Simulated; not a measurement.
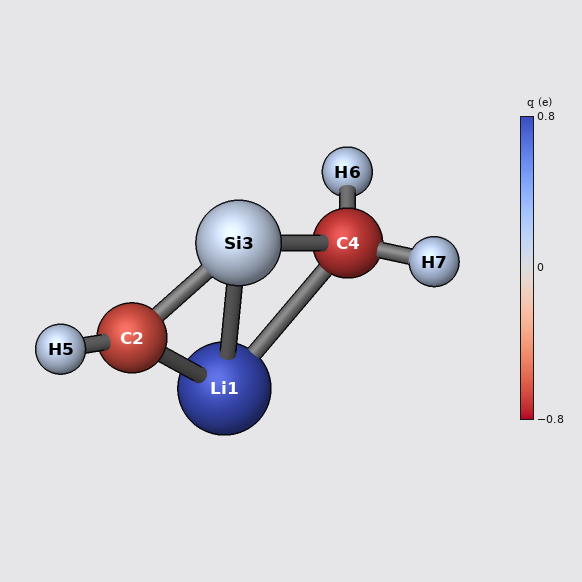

Atoms are coloured by their Mulliken charges. The geometry was computed by an optimisation with PBE0-D4/def2-TZVP. No frequency run is at hand to confirm it as a minimum. Level of theory: RKS PBE0-D4/def2-TZVP.

List the Mulliken charges.

```json
{"atom": "Li1", "value (e)": "0.79"}
{"atom": "C2", "value (e)": "−0.65"}
{"atom": "Si3", "value (e)": "0.12"}
{"atom": "C4", "value (e)": "−0.71"}
{"atom": "H5", "value (e)": "0.14"}
{"atom": "H6", "value (e)": "0.16"}
{"atom": "H7", "value (e)": "0.16"}
```

Mulliken values depend strongly on the basis set and can even reverse the polarity of a bond.

The PBE0-D4/def2-TZVP relaxation behind this (7 atoms in its input) took 45 s (wall time) on 2 threads of Arm Neoverse V2. The host was shared with other jobs. The program was a development build.
